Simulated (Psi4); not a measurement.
**One shape, several levels: C4H8O (butyraldehyde)**

Wanted: a comparison of 3 runs (B3LYP/6-31G*, HSE06/6-31G*) of C4H8O (butyraldehyde). 

Program for the calculation: Psi4 1.11.

## (1) The structure to begin with

The species is C4H8O (13 atoms), meant as a singlet with charge 0. As SMILES, `CCCC=O`. The C3–H11 distance was set to 1.977 Å, away from the relaxed value. At this shape a bond of the SMILES string is far longer than usual.

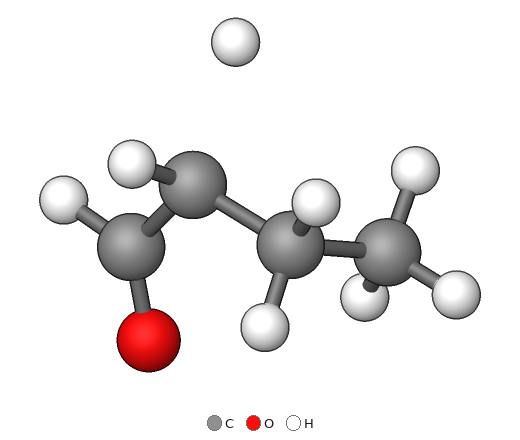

Viewed from a chosen angle; carbon grey, oxygen red, hydrogen white.

## (2) Energy and forces at B3LYP/6-31G(d) (spherical functions) (run 1)

run.py

```python
import psi4

psi4.set_memory('1600 MB')
psi4.set_num_threads(1)
psi4.core.set_output_file('run.log', False)

molecule = psi4.geometry("""
0 1
C
C 1 1.52001
C 2 1.517696 1 113.02975
C 3 1.499387 2 115.10158 1 72.46232
O 4 1.200628 3 125.15353 2 5.65247
H 1 1.092007 2 111.05976 3 179.18224
H 1 1.094131 6 107.5917 2 121.75519
H 1 1.091278 6 107.76916 7 116.39433
H 2 1.093918 3 108.7428 4 -165.40542
H 2 1.093575 9 106.76603 3 -117.16881
H 3 1.9774 4 107.36014 5 130.77248
H 3 1.099294 4 105.66756 5 -118.02933
H 4 1.113016 5 120.20493 3 -178.8833
symmetry c1
""")

psi4.set_options({
    'basis': '6-31G*',
    'puream': True,
    'e_convergence': 1e-09,
    'd_convergence': 1e-08,
    'scf_type': 'pk',
    'dft_radial_points': 99,
    'dft_spherical_points': 590,
})

E, wfn = psi4.gradient('b3lyp', return_wfn=True)
psi4.oeprop(wfn, 'MAYER_INDICES', 'MULLIKEN_CHARGES', 'WIBERG_LOWDIN_INDICES')
print('gradient / Eh bohr^-1')
print(E.np.round(6))
print(f'energy = {wfn.energy():.10f} Eh')
for k, v in sorted(psi4.core.scalar_variables().items()):
    print(f'{k:45s} {v:18.10f}')
```

The run is started by

```sh
$ python run.py
```

run.log:

```text
[...]
  Running in c1 symmetry.
[...]
  Nuclear repulsion =  173.753083670839771
[...]
  Multiplicity = 1
[...]
  Nalpha       = 20
  Nbeta        = 20
[...]
    Number of basis functions: 86
[...]
   @RKS iter   1:  -231.82665419470669   -3.00681e-01   1.07723e-02 DIIS/ADIIS
[...]
   @RKS iter  14:  -232.33617496627392   -7.67386e-13   3.36340e-09 DIIS
[...]
  @RKS Final Energy:  -232.33617496627392
   => Energetics <=
    Nuclear Repulsion Energy =            173.7530836708397715
    One-Electron Energy =                -657.6267209775801348
    Two-Electron Energy =                 278.3597754037843401
    DFT Exchange-Correlation Energy =     -26.8223130633178855
    Empirical Dispersion Energy =           0.0000000000000000
    VV10 Nonlocal Energy =                  0.0000000000000000
    Total Energy =                       -232.3361749662739157
[...]
  -Total Gradient:
     Atom            X                  Y                   Z
    ------   -----------------  -----------------  -----------------
       1       -0.000889241870    -0.002233822839     0.007101272141
       2        0.016178302970     0.008376365308     0.003971889126
       3        0.019440921719     0.012350751763     0.010116513945
       4        0.022950042184     0.026204233937    -0.000893069098
       5       -0.017021401264    -0.012870682743     0.008905506669
       6       -0.000506914955    -0.002695793635     0.000682785584
       7        0.001197165010     0.001190116471    -0.000873286520
       8       -0.001519073925     0.000901167722     0.000670139573
       9        0.000950795364    -0.001187207814    -0.000892934105
      10       -0.004086618519     0.001516185748    -0.002971244249
      11       -0.049843629395    -0.038182740845    -0.028027002211
      12        0.012666282656     0.007575207312     0.004350056381
[...]
```

The script printed:

```text
gradient / Eh bohr^-1
[[-0.000889 -0.002234  0.007101]
 [ 0.016178  0.008376  0.003972]
 [ 0.019441  0.012351  0.010117]
 [ 0.02295   0.026204 -0.000893]
 [-0.017021 -0.012871  0.008906]
 [-0.000507 -0.002696  0.000683]
 [ 0.001197  0.00119  -0.000873]
 [-0.001519  0.000901  0.00067 ]
 [ 0.000951 -0.001187 -0.000893]
 [-0.004087  0.001516 -0.002971]
 [-0.049844 -0.038183 -0.028027]
 [ 0.012666  0.007575  0.00435 ]
 [ 0.000485 -0.000941 -0.002138]]
energy = -232.3361749663 Eh
CURRENT ENERGY                                   -232.3361749663
CURRENT REFERENCE ENERGY                         -232.3361749663
DD SOLVATION ENERGY                                 0.0000000000
DFT FUNCTIONAL TOTAL ENERGY                      -232.3361749663
DFT TOTAL ENERGY                                 -232.3361749663
DFT VV10 ENERGY                                     0.0000000000
DFT XC ENERGY                                     -26.8223130633
GRID ELECTRONS ALPHA                               19.9999989235
GRID ELECTRONS BETA                                19.9999989235
GRID ELECTRONS TOTAL                               39.9999978470
NUCLEAR REPULSION ENERGY                          173.7530836708
ONE-ELECTRON ENERGY                              -657.6267209776
PCM POLARIZATION ENERGY                             0.0000000000
PE ENERGY                                           0.0000000000
SCF ITERATION ENERGY                             -232.3361749663
SCF ITERATIONS                                     14.0000000000
SCF TOTAL ENERGY                                 -232.3361749663
TWO-ELECTRON ENERGY                               278.3597754038
XC GRID RADIAL POINTS                              99.0000000000
XC GRID SPHERICAL POINTS                          590.0000000000
XC GRID TOTAL POINTS                           708885.0000000000
```

It took 28 s on 1 thread of Intel Xeon 6975P-C (Granite Rapids), shared host; peak memory 0.87 GiB.

## (3) Energy and gradient at HSE06/6-31G(d) (spherical functions) (run 2)

job.inp

```
memory 1600 mb

molecule mol {
  0 1
  C     -1.057042     1.072393     0.736880
  C      0.459158     1.168293     0.785580
  C      1.143458     0.278993    -0.236320
  C      1.031858     0.741493    -1.658220
  O      0.541458     1.778993    -2.011220
  H     -1.515242     1.712893     1.493380
  H     -1.392642     0.047893     0.923680
  H     -1.438442     1.382493    -0.237420
  H      0.814858     0.895293     1.783380
  H      0.767258     2.203293     0.613080
  H      0.464500    -1.576800    -0.164500
  H      2.220758     0.187393    -0.037620
  H      1.466358     0.043593    -2.408520
  symmetry c1
}

set basis 6-31G*
set puream true
set e_convergence 1e-09
set d_convergence 1e-08
set scf_type pk
set dft_radial_points 99
set dft_spherical_points 590

e_tot, wfn = gradient('hse06', return_wfn=True)
oeprop(wfn, 'LOWDIN_CHARGES', 'QUADRUPOLE', 'MAYER_INDICES', title='HSE06')
```

The run is started by

```sh
$ psi4 job.inp job.out -n 1
```

job.out:

```text
[...]
  Running in c1 symmetry.
[...]
  Nuclear repulsion =  173.753094407340427
[...]
  Multiplicity = 1
[...]
  Nalpha       = 20
  Nbeta        = 20
[...]
    Number of basis functions: 86
[...]
   @RKS iter   1:  -231.60228757528753   -2.87131e-01   1.02779e-02 DIIS/ADIIS
[...]
   @RKS iter  14:  -232.07502848989029    3.38218e-12   2.60156e-09 DIIS
[...]
  @RKS Final Energy:  -232.07502848989029
   => Energetics <=
    Nuclear Repulsion Energy =            173.7530944073404271
    One-Electron Energy =                -657.6009992792560297
    Two-Electron Energy =                 277.3475798719717318
    DFT Exchange-Correlation Energy =     -25.5747034899464261
    Empirical Dispersion Energy =           0.0000000000000000
    VV10 Nonlocal Energy =                  0.0000000000000000
    Total Energy =                       -232.0750284898902862
[...]
  -Total Gradient:
     Atom            X                  Y                   Z
    ------   -----------------  -----------------  -----------------
       1        0.003043275813    -0.001752564411    -0.000711160862
       2        0.005028752276     0.020017715301    -0.001394827287
       3        0.012558939528     0.023191458325    -0.003272570052
       4       -0.000669469645     0.029904786011     0.002735800570
       5        0.007468649844    -0.014782825203    -0.000595599923
       6        0.000570764557    -0.001887355669    -0.001362920204
       7       -0.001361371594     0.001534075222     0.000170410667
       8        0.000286064435    -0.000470662108     0.001732094163
       9       -0.000701340637    -0.000091392422    -0.001203729523
      10       -0.002867993336    -0.002136501944     0.004037621102
      11       -0.024963262792    -0.067123671994     0.003971266765
      12        0.003434468046     0.014383353935    -0.002577080333
[...]
```

Run time: 61 s. Hardware: 1 thread of Intel Xeon 6975P-C (Granite Rapids), shared host; peak memory 0.92 GiB.

## (4) Energy and forces at B3LYP/6-31G(d) (Cartesian functions) (run 3)

input.json

```json
{
 "schema_name": "qcschema_input",
 "schema_version": 1,
 "molecule": {
  "schema_name": "qcschema_molecule",
  "schema_version": 2,
  "symbols": ["C", "C", "C", "C", "O", "H", "H", "H", "H", "H", "H", "H", "H"],
  "geometry": [-1.99751988, 2.02652907, 1.39250139, 0.86768287, 2.2077538, 1.48453105, 2.16082246, 0.52722036, -0.44658008, 1.94992902, 1.40121869, -3.13358165, 1.02320733, 3.36180955, -3.80065498, -2.86339239, 3.23689865, 2.8220792, -2.63171197, 0.09050465, 1.74550223, -2.71826143, 2.61253314, -0.44865878, 1.53985845, 1.69185857, 3.37009978, 1.44990749, 4.16362034, 1.15855329, 0.87777778, -2.97972015, -0.31085995, 4.19662441, 0.35412145, -0.0710915, 2.77101502, 0.08237883, -4.55144317],
  "molecular_charge": 0,
  "molecular_multiplicity": 1,
  "fix_symmetry": "c1",
  "fix_com": true,
  "fix_orientation": true
 },
 "driver": "gradient",
 "model": {
  "method": "b3lyp",
  "basis": "6-31G*"
 },
 "keywords": {
  "puream": false,
  "e_convergence": 1e-09,
  "d_convergence": 1e-08,
  "scf_type": "pk",
  "dft_radial_points": 99,
  "dft_spherical_points": 590,
  "scf_properties": ["DIPOLE", "MULLIKEN_CHARGES", "QUADRUPOLE"]
 }
}
```

The run is started by

```sh
$ psi4 --qcschema input.json -n 1 --memory 1600MB
```

stdout:

```text
[...]
  Running in c1 symmetry.
[...]
  Nuclear repulsion =  173.753094393397163
[...]
  Multiplicity = 1
[...]
  Nalpha       = 20
  Nbeta        = 20
[...]
    Number of basis functions: 91
[...]
   @RKS iter   1:  -231.82954918005302   -3.00824e-01   1.03298e-02 ADIIS/DIIS
[...]
   @RKS iter  14:  -232.34051005590314   -1.27898e-12   3.23628e-09 DIIS
[...]
  @RKS Final Energy:  -232.34051005590314
   => Energetics <=
    Nuclear Repulsion Energy =            173.7530943933971628
    One-Electron Energy =                -657.5922580728270077
    Two-Electron Energy =                 278.2897310503173003
    DFT Exchange-Correlation Energy =     -26.7910774267906326
    Empirical Dispersion Energy =           0.0000000000000000
    VV10 Nonlocal Energy =                  0.0000000000000000
    Total Energy =                       -232.3405100559031382
[...]
  -Total Gradient:
     Atom            X                  Y                   Z
    ------   -----------------  -----------------  -----------------
       1        0.007113800543    -0.001709394177    -0.000842001372
       2        0.003126758252     0.017936245639    -0.004342681534
       3        0.008868889625     0.023163654508    -0.003386091393
       4       -0.003199094666     0.034444544102     0.004055392372
       5        0.010119704230    -0.020592772738     0.002038881986
       6        0.000853862547    -0.002094064652    -0.001614362760
       7       -0.000991537476     0.001582917799     0.000065335703
       8        0.000649958492    -0.000472368923     0.001652504730
       9       -0.000832585661    -0.000139399534    -0.001503180481
      10       -0.002965131485    -0.002190399660     0.003748241871
      11       -0.024146933069    -0.064249938322     0.003850793387
      12        0.003481111561     0.014742434724    -0.002612961086
[...]
```

It took 27 s on 1 thread of Intel Xeon 6975P-C (Granite Rapids), shared host; peak memory 0.92 GiB.

## (5) Overview of the runs

```csv
run,level,Cartesian functions,energy (Eh),dipole moment (D),HOMO energy (eV),LUMO energy (eV),wall time
1,B3LYP/6-31G* (spherical functions),no,-232.336175,1.85,-7.10,-2.45,28 s
2,HSE06/6-31G* (spherical functions),no,-232.075028,1.91,-6.95,-2.62,61 s
3,B3LYP/6-31G* (Cartesian functions),yes,-232.340510,1.86,-7.11,-2.45,27 s
```

## (6) Summary of results

| quantity | value |
| --- | --- |
| run 3: total energy | -232.34051 Eh |
| run 3: dipole moment | 1.86 D |
| run 3: HOMO energy | -7.11 eV |
| run 3: LUMO energy | -2.45 eV |
| run 3: HOMO–LUMO gap | 4.65 eV |
| run 3: largest force on an atom | 3.535 eV/Å |

**Reading.** The dipole moment (its size) runs from 1.85 D (B3LYP/6-31G*) to 1.91 D (HSE06/6-31G*). The HOMO–LUMO gap runs from 4.33 eV (HSE06/6-31G*) to 4.65 eV (B3LYP/6-31G*). Totals of different functionals can't be ranked against each other. In runs 1, 2, 3 a closed-shell determinant meets a far-stretched bond, which it describes badly. All runs together took 1.9 min, the longest 61 s.
